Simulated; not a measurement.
# ZrB2/MoSe2/Hf: predicting the conductance of a thicker barrier

Set-up. Plane waves with PAW datasets, PBE. Interfaces are relaxed in a short slab (with D3(BJ) where the barrier is layered), set between ideal electrode layers that go on as semi-infinite leads, and the zero-bias conductance G at 300 K comes from T(E) on a typed mesh. The error is the largest of the program's estimates from energy step, mesh, the leads' potential steps and neutrality; its separate bound for narrow resonances between the energies solved isn't counted and can be far larger. The lower electrode is ZrB2 (AlB2 0001), the upper Hf (hcp 0001) and the barrier MoSe2 (3R layers), on a net of side 3.18 Å; d is the distance between the electrodes' last planes.

What is known so far:

| planes in the barrier | d (Å) | G (S/m²) | error (%) | lead step (meV) |
| --- | --- | --- | --- | --- |
| 3 | 8.87 | 1.66e13 | 61 | 58 |
| 6 | 15.30 | 1.76e12 | 84 | 56 |

**Question.** A further run has 9 planes, d = 21.72 Å. Fit G ∝ exp(−βd) to the rows shown and predict its conductance.

**Worked fit.** Through two points, β = ln(1.66e13 / 1.76e12) / (15.30 − 8.87) = 2.24 / 6.43 = 0.348 Å⁻¹. From the last point shown, G = 1.76e12 × exp(−0.348 × 6.42) = 1.88e11 S/m².

What the calculation gave: The run gave 1.33e10 S/m², with an error estimate of 201 % and a lead step of 57 meV. The prediction is 14.1 times that, too high by a factor of 14. Step by step the slopes are 0.35 and 0.76 Å⁻¹, rising with thickness. How much of this is a real bend and how much error of the rows wasn't traced.

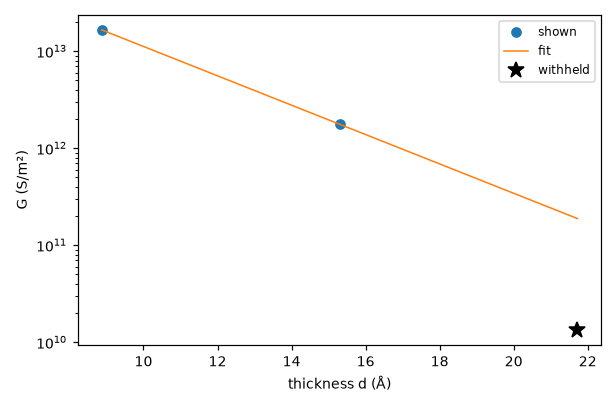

Fit and withheld run.

**Limits.** The interfaces are ideal, one cell wide, strained to a common net and relaxed from one registry with their symmetry kept. PBE's gaps are too small, so true decay constants are likely larger where the Fermi level lies deep in a gap. No spin-orbit coupling, phonons, disorder or image charges enter. The rows shown are chosen by tests on error estimates (under 100 to 120 %), lead steps (under 150 meV, though the program warns over 25), intact interfaces and, for fits, a steady trend in the rows shown; the data set holds 414 series of this kind, and not all pass.

Wall times in the study that this comes from, which may hold more runs than are used here (cutoff 420 eV), all on 4 threads of Arm Neoverse V1, shared host:

| run | level | formula | atoms | k-mesh | wall time |
| --- | --- | --- | --- | --- | --- |
| cell relaxation | PBE+D3(BJ) | ZrB2 | 3 | 12×12×9 | 4.2 s |
| cell relaxation | PBE+D3(BJ) | Hf | 2 | 12×12×6 | 6.8 s |
| relaxation of atoms | PBE+D3(BJ) | Hf2ZrB2MoSe2 | 16 | 8×8×1 | 89 s |
| SCF and transmission | PBE | Hf11Zr7B16MoSe2 | 37 | 12×12×1 | 6.9 min |
| SCF and transmission | PBE | Hf11Zr7B16Mo2Se4 | 40 | 12×12×1 | 8.3 min |
| SCF and transmission | PBE | Hf11Zr7B16Mo3Se6 | 43 | 12×12×1 | 11 min |
